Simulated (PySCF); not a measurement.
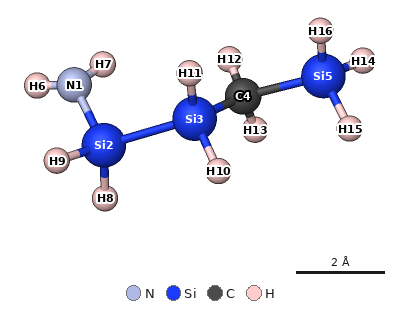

Starting structure of CH₁₁NSi₃. A ball-and-stick model, seen from a free direction.

The start comes from GFN2-xTB. Its atoms were then displaced at random by about 0.03 Å.

Theory: PySCF 2.14.0, density-fitted response routines, PBE0-D3(BJ)/def2-SVP geometry optimisation, gas phase.

```xyz
16

N     2.8609    0.0716   -0.7751
Si    2.1857   -0.1549    0.8016
Si   -0.0598   -0.8011    0.5697
C    -0.9635    0.5398   -0.2817
Si   -2.9204    0.1138   -0.4551
H     3.7699    0.3451   -0.9266
H     2.2965    0.7279   -1.4099
H     2.4206    1.0371    1.6946
H     3.1127   -1.1495    1.3803
H    -0.6071   -1.0448    1.9485
H    -0.2070   -2.0553   -0.1282
H    -0.6444    0.7126   -1.2505
H    -1.0368    1.5082    0.2356
H    -3.6459    1.2416   -1.0934
H    -3.5121   -0.0556    0.9083
H    -3.0989   -1.0524   -1.1745
```

### Predict the outcome.

The largest move after the best rigid fit is that of H7, 0.28 Å. Largest moves by element: H 0.28 Å, N 0.24 Å, Si 0.09 Å, C 0.07 Å. Some distances before and after: C4–Si5 2.010 → 1.882 Å, Si5–H16 1.382 → 1.495 Å, C4–H12 1.035 → 1.104 Å, Si3–C4 1.827 → 1.894 Å. Among the angles between lasting bonds that change: Si5–C4–H13 99.3° → 108.5°, Si3–C4–H13 117.4° → 109.2°, Si3–Si2–H8 115.2° → 108.5°. After 12 geometry steps the energy has fallen by 0.737 eV.

The structure at the end:

```xyz
16

N     2.7098    0.2546   -0.8160
Si    2.2176   -0.1803    0.7963
Si   -0.0376   -0.8078    0.6595
C    -1.0126    0.4985   -0.3042
Si   -2.8577    0.1551   -0.4457
H     3.6978    0.3794   -1.0107
H     2.1688    0.9550   -1.3120
H     2.3501    0.9011    1.8381
H     3.0898   -1.3103    1.2426
H    -0.6294   -0.9628    2.0280
H    -0.1672   -2.1249   -0.0422
H    -0.5899    0.5748   -1.3212
H    -0.8750    1.4822    0.1775
H    -3.5454    1.2249   -1.2352
H    -3.4767    0.1003    0.9143
H    -3.0918   -1.1557   -1.1257
```

After the run, drawn alike:

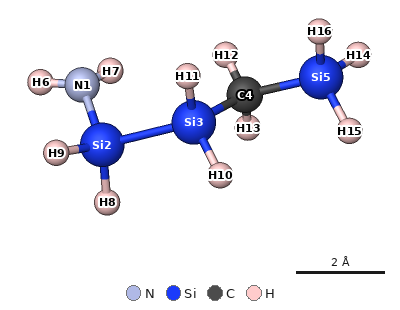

Timing: the PBE0-D3(BJ)/def2-SVP geometry optimisation behind this (16 atoms in its input) took 1.9 min on one thread of Intel Xeon Platinum 8375C, with a peak memory of 0.51 GiB. The host was shared with other jobs.
